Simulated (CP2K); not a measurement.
**doublet C4H4Se+: a chain of runs**

We compute a series of 9 runs (UMP2/STO-3G, MP2/3-21G, UMP2/3-21G, MP2/6-31G, UMP2/6-31G, MP2/6-31G*, UMP2/6-31G*, MP2/6-311G**, and more) of C4H4Se. 

The results are computed with CP2K 2026.2.

## Step 1: The structure to begin with

The species is C4H4Se+ (9 atoms), meant as a doublet with charge +1. SMILES of the parent species: `c1cc[se]c1`. Geometry: a GFN2-xTB relaxation, a rough one for these elements and not checked as a minimum. That shape belongs to the parent species and isn't relaxed for this state.

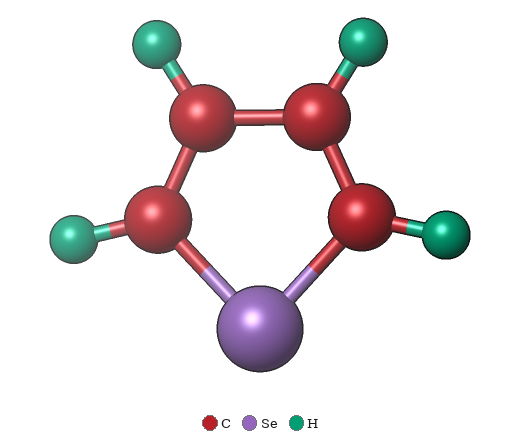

Viewed from a chosen angle; carbon red, selenium purple, hydrogen teal.

## Step 2: A single-point energy at UMP2/STO-3G (run 1)

The input, calc.inp:

```
&FORCE_EVAL
 METHOD Quickstep
 &DFT
  BASIS_SET_FILE_NAME ./sto_3g.basis
  POTENTIAL_FILE_NAME POTENTIAL
  CHARGE 1
  MULTIPLICITY 2
  UKS T
  &QS
   METHOD GAPW
   EPS_DEFAULT 1.0E-10
  &END QS
  ! plane-wave cutoff in Ry
  &MGRID
   CUTOFF 280
   REL_CUTOFF 50
   NGRIDS 4
  &END MGRID
  ! cluster boundary conditions
  &POISSON
   PERIODIC NONE
   POISSON_SOLVER MULTIPOLE
  &END POISSON
  &SCF
   SCF_GUESS ATOMIC
   EPS_SCF 1.0E-06
   MAX_SCF 50
   &OT ON
    MINIMIZER CG
    PRECONDITIONER FULL_ALL
   &END OT
   &OUTER_SCF
    EPS_SCF 1.0E-06
    MAX_SCF 10
   &END OUTER_SCF
  &END SCF
  ! exchange and correlation
  &XC
   &XC_FUNCTIONAL NONE
   &END XC_FUNCTIONAL
   &HF
    FRACTION 1
    &SCREENING
     EPS_SCHWARZ 1.0E-09
     SCREEN_ON_INITIAL_P F
    &END SCREENING
    &INTERACTION_POTENTIAL
     POTENTIAL_TYPE COULOMB
    &END INTERACTION_POTENTIAL
    &MEMORY
     MAX_MEMORY 1750
    &END MEMORY
   &END HF
   ! correlation from orbitals
   &WF_CORRELATION
    &MP2
     METHOD DIRECT_CANONICAL
    &END MP2
    MEMORY 1500
   &END WF_CORRELATION
  &END XC
  &PRINT
   &MOMENTS
    PERIODIC F
    REFERENCE COM
    MAX_MOMENT 1
   &END MOMENTS
   &MO_CUBES
    NLUMO 3
    NHOMO -1
    WRITE_CUBE F
   &END MO_CUBES
   &HIRSHFELD OFF
   &END HIRSHFELD
  &END PRINT
 &END DFT
 ! atoms, cell and kinds
 &SUBSYS
  &CELL
   ABC [angstrom] 12.2 12.5 8.9
   PERIODIC NONE
  &END CELL
  &COORD
   SCALED T
   C    0.50990738   0.59222520   0.51489944
   C    0.57537787   0.50021160   0.49095000
   C    0.51809426   0.40758200   0.47886348
   Se   0.36831721   0.42877240   0.49742303
   C    0.40064262   0.57267640   0.52186798
   H    0.54442623   0.67109080   0.52678708
   H    0.66340410   0.50380920   0.48319831
   H    0.55112131   0.32890920   0.46068708
   H    0.33659590   0.63039000   0.53931292
  &END COORD
  &KIND C
   BASIS_SET STO-3G
   POTENTIAL ALL
  &END KIND
  &KIND Se
   BASIS_SET STO-3G
   POTENTIAL ALL
  &END KIND
  &KIND H
   BASIS_SET STO-3G
   POTENTIAL ALL
  &END KIND
 &END SUBSYS
&END FORCE_EVAL

&GLOBAL
 PROJECT_NAME calc
 RUN_TYPE ENERGY
 PRINT_LEVEL MEDIUM
&END GLOBAL
```

Launch:

```sh
$ OMP_NUM_THREADS=2 cp2k.psmp calc.inp > calc.out
```

Standard output:

```text
CP2K| version string:                                       CP2K version 2026.2
[...]
 GLOBAL| Method name                                                        CP2K
[...]
 GLOBAL| Run type                                                         ENERGY
[...]
 DFT| Spin unrestricted (spin-polarized) Kohn-Sham calculation               UKS
 DFT| Multiplicity                                                             2
[...]
 DFT| Charge                                                                   1
[...]
 QS| Method:                                                                GAPW
[...]
 QS| Density cutoff [a.u.]:                                                140.0
[...]
 QS| Relative density cutoff [a.u.]:                                        25.0
[...]
                             - Atoms:                                          9
[...]
                             - Spherical basis functions:                     42
[...]
 Number of electrons:                                                         31
[...]
     1 OT CG       0.15E+00    0.9     0.32635646     -2454.8783141232 -2.45E+03
[...]
    16 OT CG       0.54E+00    0.4     0.00000097     -2525.2418218737 -1.43E-09
  *** SCF run converged in    16 steps ***
[...]
  Overlap energy of the core charge distribution:               0.00001315721057
  Self energy of the core charge distribution:               -761.50774366580617
  Core Hamiltonian energy:                                  -1937.74699240913742
  Hartree energy:                                             114.17410531957516
  Exchange-correlation energy:                                  0.00000000000000
  Hartree-Fock Exchange energy:                              -108.39785823607872
[...]
  Dipole moment [Debye]
    X=  0.1716697E+01 Y=  0.1179497E+01 Z=  0.4107732E-01  Total=      2.0832541
[...]
 HOMO - LUMO gap [eV] :   10.143710
[...]
 ENERGY| Total FORCE_EVAL ( QS ) energy [hartree]          -2525.468264228523367
[...]
```

Run time: 59 s. Hardware: 2 threads of Intel Xeon Platinum 8488C (Sapphire Rapids), shared host; peak memory 0.84 GiB.

## Step 3: Singlet neutral C4H4Se: a single-point energy at MP2/3-21G (run 2)

The input, run.inp:

```
&FORCE_EVAL
    METHOD Quickstep
    &DFT
        BASIS_SET_FILE_NAME ./3_21g.basis
        POTENTIAL_FILE_NAME POTENTIAL
        # Quickstep
        &QS
            METHOD GAPW
            EPS_DEFAULT 1.0E-10
        &END
        # real-space grids
        &MGRID
            CUTOFF 280
            REL_CUTOFF 50
            NGRIDS 4
        &END
        # no periodic images
        &POISSON
            PERIODIC NONE
            POISSON_SOLVER MULTIPOLE
        &END
        &SCF
            SCF_GUESS ATOMIC
            EPS_SCF 1.0E-06
            MAX_SCF 150
            ADDED_MOS 3
            &DIAGONALIZATION
                ALGORITHM STANDARD
            &END
            &MIXING
                METHOD DIRECT_P_MIXING
                ALPHA 0.4
            &END
        &END
        &XC
            &XC_FUNCTIONAL NONE
            &END
            &HF
                FRACTION 1
                &SCREENING
                    EPS_SCHWARZ 1.0E-09
                &END
                &MEMORY
                    MAX_MEMORY 1750
                &END
            &END
            # correlation from orbitals
            &WF_CORRELATION
                &MP2
                    METHOD DIRECT_CANONICAL
                &END
                MEMORY 1500
            &END
        &END
        &PRINT
            &MOMENTS
                PERIODIC F
                REFERENCE COM
                MAX_MOMENT 1
            &END
            &MO ON
                ENERGIES T
                OCCUPATION_NUMBERS T
                NDIGITS 6
                &EACH
                    QS_SCF 0
                &END
                ADD_LAST NUMERIC
            &END
            &HIRSHFELD OFF
            &END
        &END
    &END
    &SUBSYS
        # vacuum box
        &CELL
            ABC 12.2 12.5 8.9
            PERIODIC NONE
        &END
        &COORD
            SCALED T
            C    0.50990738   0.59222520   0.51489944
            C    0.57537787   0.50021160   0.49095000
            C    0.51809426   0.40758200   0.47886348
            Se   0.36831721   0.42877240   0.49742303
            C    0.40064262   0.57267640   0.52186798
            H    0.54442623   0.67109080   0.52678708
            H    0.66340410   0.50380920   0.48319831
            H    0.55112131   0.32890920   0.46068708
            H    0.33659590   0.63039000   0.53931292
        &END
        &KIND C
            BASIS_SET 3-21G
            POTENTIAL ALL
        &END
        &KIND Se
            BASIS_SET 3-21G
            POTENTIAL ALL
        &END
        &KIND H
            BASIS_SET 3-21G
            POTENTIAL ALL
        &END
    &END
&END
&GLOBAL
    PROJECT_NAME run
    RUN_TYPE ENERGY
    PRINT_LEVEL MEDIUM
&END
```

Launch:

```sh
$ OMP_NUM_THREADS=2 cp2k.psmp -i run.inp -o run.out
```

Standard output:

```text
CP2K| version string:                                       CP2K version 2026.2
[...]
 GLOBAL| Method name                                                        CP2K
[...]
 GLOBAL| Run type                                                         ENERGY
[...]
 DFT| Spin restricted Kohn-Sham (RKS) calculation                            RKS
 DFT| Multiplicity                                                             1
[...]
 DFT| Charge                                                                   0
[...]
 QS| Method:                                                                GAPW
[...]
 QS| Density cutoff [a.u.]:                                                140.0
[...]
 QS| Relative density cutoff [a.u.]:                                        25.0
[...]
                             - Atoms:                                          9
[...]
                             - Spherical basis functions:                     66
[...]
 Number of electrons:                                                         62
[...]
     1 P_Mix/Diag. 0.40E+00    1.0     0.46326074     -2543.5262548792 -2.54E+03
[...]
    16 DIIS/Diag.  0.44E-06    0.3     0.00000068     -2541.4184750937 -5.00E-12
  *** SCF run converged in    16 steps ***
[...]
  Overlap energy of the core charge distribution:               0.00001315721057
  Self energy of the core charge distribution:               -761.50774366580617
  Core Hamiltonian energy:                                  -1956.82254607138884
  Hartree energy:                                             151.68564334516688
  Exchange-correlation energy:                                  0.00000000000000
  Hartree-Fock Exchange energy:                              -107.46622404674225
[...]
  Dipole moment [Debye]
    X=  0.4171607E+00 Y=  0.2795983E+00 Z=  0.1240884E-01  Total=      0.5023468
[...]
 ENERGY| Total FORCE_EVAL ( QS ) energy [hartree]          -2541.837085229577951
[...]
```

Run time: 8.1 s. Hardware: 2 threads of Intel Xeon Platinum 8488C (Sapphire Rapids), shared host; peak memory 0.81 GiB.

Runs 3 to 7 aren't shown in full; the table further down has their settings and results.

## Step 4: Singlet neutral C4H4Se: a single-point energy at MP2/6-311G(d,p) (run 8)

The input, mol.inp:

```
&GLOBAL
  PROJECT_NAME mol
  RUN_TYPE ENERGY
  PRINT_LEVEL MEDIUM
&END GLOBAL

&FORCE_EVAL
  METHOD QUICKSTEP
  &DFT
    BASIS_SET_FILE_NAME ./6_311gss.basis
    POTENTIAL_FILE_NAME POTENTIAL
    &QS
      METHOD GAPW
      EPS_DEFAULT 1.0E-10
    &END QS
    &MGRID
      CUTOFF 280
      REL_CUTOFF 50
      NGRIDS 4
    &END MGRID
    &POISSON
      PERIODIC NONE
      POISSON_SOLVER MULTIPOLE
    &END POISSON
    &SCF
      SCF_GUESS ATOMIC
      EPS_SCF 1.0E-06
      MAX_SCF 150
      ADDED_MOS 3
      &DIAGONALIZATION
        ALGORITHM STANDARD
      &END DIAGONALIZATION
      &MIXING
        METHOD DIRECT_P_MIXING
        ALPHA 0.4
      &END MIXING
    &END SCF
    &XC
      &XC_FUNCTIONAL NONE
      &END XC_FUNCTIONAL
      &HF
        FRACTION 1
        &SCREENING
          EPS_SCHWARZ 1.0E-09
        &END SCREENING
        &MEMORY
          MAX_MEMORY 1750
        &END MEMORY
      &END HF
      &WF_CORRELATION
        &MP2
          METHOD DIRECT_CANONICAL
        &END MP2
        MEMORY 1500
      &END WF_CORRELATION
    &END XC
    &PRINT
      &MOMENTS
        PERIODIC F
        REFERENCE COM
        MAX_MOMENT 1
      &END MOMENTS
      &MO ON
        ENERGIES T
        OCCUPATION_NUMBERS T
        NDIGITS 6
        &EACH
          QS_SCF 0
        &END EACH
        ADD_LAST NUMERIC
      &END MO
      &HIRSHFELD OFF
      &END HIRSHFELD
    &END PRINT
  &END DFT
  &SUBSYS
    &CELL
      ABC 12.2 12.5 8.9
      PERIODIC NONE
    &END CELL
    &COORD
      SCALED T
      C    0.50990738   0.59222520   0.51489944
      C    0.57537787   0.50021160   0.49095000
      C    0.51809426   0.40758200   0.47886348
      Se   0.36831721   0.42877240   0.49742303
      C    0.40064262   0.57267640   0.52186798
      H    0.54442623   0.67109080   0.52678708
      H    0.66340410   0.50380920   0.48319831
      H    0.55112131   0.32890920   0.46068708
      H    0.33659590   0.63039000   0.53931292
    &END COORD
    &KIND C
      BASIS_SET 6-311Gss
      POTENTIAL ALL
    &END KIND
    &KIND Se
      BASIS_SET 6-311Gss
      POTENTIAL ALL
    &END KIND
    &KIND H
      BASIS_SET 6-311Gss
      POTENTIAL ALL
    &END KIND
  &END SUBSYS
&END FORCE_EVAL
```

Launch:

```sh
$ OMP_NUM_THREADS=2 cp2k.psmp mol.inp > mol.out
```

Standard output:

```text
CP2K| version string:                                       CP2K version 2026.2
[...]
 GLOBAL| Method name                                                        CP2K
[...]
 GLOBAL| Run type                                                         ENERGY
[...]
 DFT| Spin restricted Kohn-Sham (RKS) calculation                            RKS
 DFT| Multiplicity                                                             1
[...]
 DFT| Charge                                                                   0
[...]
 QS| Method:                                                                GAPW
[...]
 QS| Density cutoff [a.u.]:                                                140.0
[...]
 QS| Relative density cutoff [a.u.]:                                        25.0
[...]
                             - Atoms:                                          9
[...]
                             - Spherical basis functions:                    140
[...]
 Number of electrons:                                                         62
[...]
     1 P_Mix/Diag. 0.40E+00   62.6     0.32230865     -2555.7391272485 -2.56E+03
[...]
    16 DIIS/Diag.  0.20E-05    0.5     0.00000082     -2553.6013389188 -4.55E-11
  *** SCF run converged in    16 steps ***
[...]
  Overlap energy of the core charge distribution:               0.00001315721057
  Self energy of the core charge distribution:               -761.50774366580617
  Core Hamiltonian energy:                                  -1970.33111745946303
  Hartree energy:                                             170.79472454843361
  Exchange-correlation energy:                                  0.00000000000000
  Hartree-Fock Exchange energy:                              -107.71998598600982
[...]
  Dipole moment [Debye]
    X=  0.5803127E+00 Y=  0.3919350E+00 Z=  0.1632475E-01  Total=      0.7004587
[...]
 ENERGY| Total FORCE_EVAL ( QS ) energy [hartree]          -2554.737271560386034
[...]
```

Run time: 2.9 min. Hardware: 2 threads of Intel Xeon Platinum 8488C (Sapphire Rapids), shared host; peak memory 1.1 GiB.

## Step 5: A single-point energy at UMP2/6-311G(d,p) (run 9)

Changes to mol.inp since step 4:

```diff
@@ -7,3 +7,3 @@
 &FORCE_EVAL
-  METHOD QUICKSTEP
+  METHOD QS
   &DFT
@@ -11,2 +11,5 @@
     POTENTIAL_FILE_NAME POTENTIAL
+    CHARGE 1
+    MULTIPLICITY 2
+    UKS T
     &QS
@@ -27,11 +30,11 @@
       EPS_SCF 1.0E-06
-      MAX_SCF 150
-      ADDED_MOS 3
-      &DIAGONALIZATION
-        ALGORITHM STANDARD
-      &END DIAGONALIZATION
-      &MIXING
-        METHOD DIRECT_P_MIXING
-        ALPHA 0.4
-      &END MIXING
+      MAX_SCF 50
+      &OT ON
+        MINIMIZER CG
+        PRECONDITIONER FULL_ALL
+      &END OT
+      &OUTER_SCF
+        EPS_SCF 1.0E-06
+        MAX_SCF 10
+      &END OUTER_SCF
     &END SCF
@@ -44,3 +47,7 @@
           EPS_SCHWARZ 1.0E-09
+          SCREEN_ON_INITIAL_P F
         &END SCREENING
+        &INTERACTION_POTENTIAL
+          POTENTIAL_TYPE COULOMB
+        &END INTERACTION_POTENTIAL
         &MEMORY
@@ -62,11 +69,7 @@
       &END MOMENTS
-      &MO ON
-        ENERGIES T
-        OCCUPATION_NUMBERS T
-        NDIGITS 6
-        &EACH
-          QS_SCF 0
-        &END EACH
-        ADD_LAST NUMERIC
-      &END MO
+      &MO_CUBES
+        NLUMO 3
+        NHOMO -1
+        WRITE_CUBE F
+      &END MO_CUBES
       &HIRSHFELD OFF
@@ -77,3 +80,3 @@
     &CELL
-      ABC 12.2 12.5 8.9
+      ABC [angstrom] 12.2 12.5 8.9
       PERIODIC NONE
```

Launch:

```sh
$ OMP_NUM_THREADS=2 cp2k.psmp -i mol.inp -o mol.out
```

Standard output:

```text
CP2K| version string:                                       CP2K version 2026.2
 CP2K| Input file name                                                   mol.inp

[... 295 lines left out ...]
 POWELL| Error in trust region
[... 289 lines left out ...]
  Decoupling Energy:                                               0.0808067219
[... 334 lines left out ...]
  Decoupling Energy:                                               0.1023539777
[... 337 lines left out ...]
  Decoupling Energy:                                               0.1204015117
[... 355 lines left out ...]
  Decoupling Energy:                                               0.2849198010
[... 334 lines left out ...]
  Decoupling Energy:                                               0.1399230797
[... 346 lines left out ...]
  Total energy:                                             -2854.81076976220993
[... 1 line left out ...]
  outer SCF iter =   11 RMS gradient =   0.19E+00 energy =      -2854.8107697622
  outer SCF loop FAILED to converge after   11 iterations or 1089 steps

 *******************************************************************************
 *   ___                                                                       *
 *  /   \                                                                      *
 * [ABORT]                                                                     *
 *  \___/     SCF run NOT converged. To continue the calculation regardless,   *
 *    |             please set the keyword IGNORE_CONVERGENCE_FAILURE.         *
 *  O/|                                                                        *
 * /| |                                                                        *
 * / \                                                            qs_scf.F:702 *
 *******************************************************************************

 ===== Routine Calling Stack =====

            3 scf_env_do_scf
            2 qs_energies
            1 CP2K
```

It took 17 min on 2 threads of Intel Xeon Platinum 8488C (Sapphire Rapids), shared host; peak memory 1 GiB.

The iterations ended before the threshold was met.

## Step 6: The series

```tsv
run	level	iteration cap	solver	partner	energy (Eh)	HOMO energy (eV)	LUMO energy (eV)	correlation energy (mEh)	wall time
1	UMP2/STO-3G	50	OT	cation	-2525.468264	-13.76	-5.24	-226.4	59 s
2	MP2/3-21G	150	DIAG	base	-2541.837085	-8.90	3.48	-418.6	8.1 s
3	UMP2/3-21G	50	OT	cation	-2541.502604	-15.67	-7.10	-372.6	70 s
4	MP2/6-31G	150	DIAG	base	-2553.775415	-8.89	3.32	-582.3	14 s
5	UMP2/6-31G	50	OT	cation	not converged	–	–	–	8.2 min
6	MP2/6-31G* (spherical functions)	150	DIAG	base	-2554.113812	-8.74	3.44	-810.6	20 s
7	UMP2/6-31G* (spherical functions)	50	OT	cation	-2553.770497	-15.35	-6.77	-747.8	1.9 min
8	MP2/6-311G**	150	DIAG	base	-2554.737272	-8.84	3.14	-1135.9	2.9 min
9	UMP2/6-311G**	50	OT	cation	not converged	–	–	–	17 min
```

Convergence of the total energy of singlet C4H4Se with the basis set, against the last point:

```tsv
basis set	from the last (mEh)	wall time
3-21G	+12900.186	8.1 s
6-31G	+961.856	14 s
6-31G*	+623.459	20 s
6-311G**	+0.000	2.9 min
```

Convergence of the dipole moment (of the density that the program reports) of singlet C4H4Se with the basis set, against the last point:

```tsv
basis set	from the last (D)	wall time
3-21G	-0.1981	8.1 s
6-31G	+0.1928	14 s
6-31G*	+0.0895	20 s
6-311G**	+0.0000	2.9 min
```

## Step 7: Outcome

| quantity | value |
| --- | --- |
| singlet neutral C4H4Se, run 8: total energy | -2554.73727 Eh |
| singlet neutral C4H4Se, run 8: dipole moment (of the density that the program reports) | 0.70 D |
| singlet neutral C4H4Se, run 8: HOMO energy (Hartree–Fock orbitals) | -8.84 eV |
| singlet neutral C4H4Se, run 8: LUMO energy (Hartree–Fock orbitals) | 3.14 eV |
| singlet neutral C4H4Se, run 8: HOMO–LUMO gap (Hartree–Fock orbitals) | 11.99 eV |
| singlet neutral C4H4Se, run 8: correlation energy | -1135.9 mEh |
| vertical ionisation energy (to the doublet cation), MP2/3-21G | 9.102 eV |
| vertical ionisation energy (to the doublet cation), MP2/6-31G* | 9.342 eV |

**Reading.** At MP2/3-21G: removing an electron at fixed nuclei costs 9.10 eV (878 kJ/mol). Its partner is spin-contaminated (⟨S²⟩ = 1.20 against 0.75), so the difference is in doubt. At MP2/6-31G*: removing an electron at fixed nuclei costs 9.34 eV (901 kJ/mol). Its partner is spin-contaminated (⟨S²⟩ = 1.19 against 0.75), so the difference is in doubt. Over runs 2, 4, 6, 8 the dipole moment (its size) runs from 0.50 D (MP2/3-21G) to 0.89 D (MP2/6-31G). In run 1 the basis is minimal, so the values are rough. Spin contamination of the reference: run 3 ⟨S²⟩ = 1.20, run 7 ⟨S²⟩ = 1.19, run 1 ⟨S²⟩ = 1.16. All runs together took 32 min, the longest 17 min. 2 of the 9 runs did not end normally.
